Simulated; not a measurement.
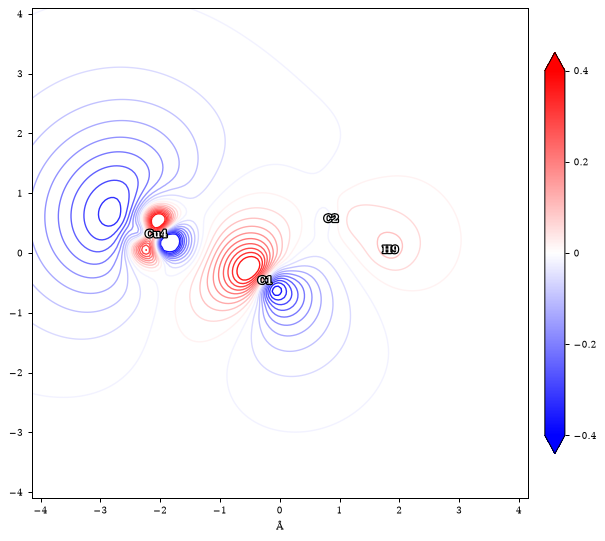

Figure 1: C2H6BCu. The LUMO on the plane of atoms C1, C2 and H9 (values in Å⁻³ᐟ²; the overall sign is arbitrary).

Geometry: PBE-D3(BJ)/def2-SVP.

Computed with isolated molecule in a Gaussian basis; Kohn-Sham density functional theory, functional PBE0.

The calculation's input:

```
crystal:
  periodic: [false, false, false]
  atoms:
    - {symbol: C, position_ang: [0.468569, 0.041020, -0.206859]}
    - {symbol: C, position_ang: [0.404204, 1.355924, -0.953346]}
    - {symbol: B, position_ang: [1.449658, -1.095244, -0.511755]}
    - {symbol: Cu, position_ang: [1.802200, 0.016404, 1.261003]}
    - {symbol: H, position_ang: [2.380414, -0.917901, -1.290651]}
    - {symbol: H, position_ang: [1.259584, -2.215421, -0.047642]}
    - {symbol: H, position_ang: [-0.472087, -0.201396, 0.334902]}
    - {symbol: H, position_ang: [0.104649, 2.218994, -0.321507]}
    - {symbol: H, position_ang: [-0.365965, 1.282687, -1.754976]}
    - {symbol: H, position_ang: [1.364799, 1.599832, -1.449734]}
basis:
  gaussian:
    orbitals: def2-TZVPD
magnetization:
  spin_polarized: false
hamiltonian:
  xc: pbe0
output: {forces: true, orbitals: {seedname: orbitals}}
```

Launched as:

```sh
dft run input.yaml --threads 2 --pin off --max-ram 4350MiB --events-out events.jsonl --progress --plain --runs-dir runs
```

> Describe this orbital and give its energy.

Its weight (Hirshfeld) is mainly on Cu4 (about 80 %) and C1 (about 10 %). Its energy is −2.22 eV.

Cost: the run behind this (10 atoms in its input) took 5.4 s of wall time on 2 threads of Intel Xeon Platinum 8375C (Ice Lake). The host was shared, and the program was a development build.
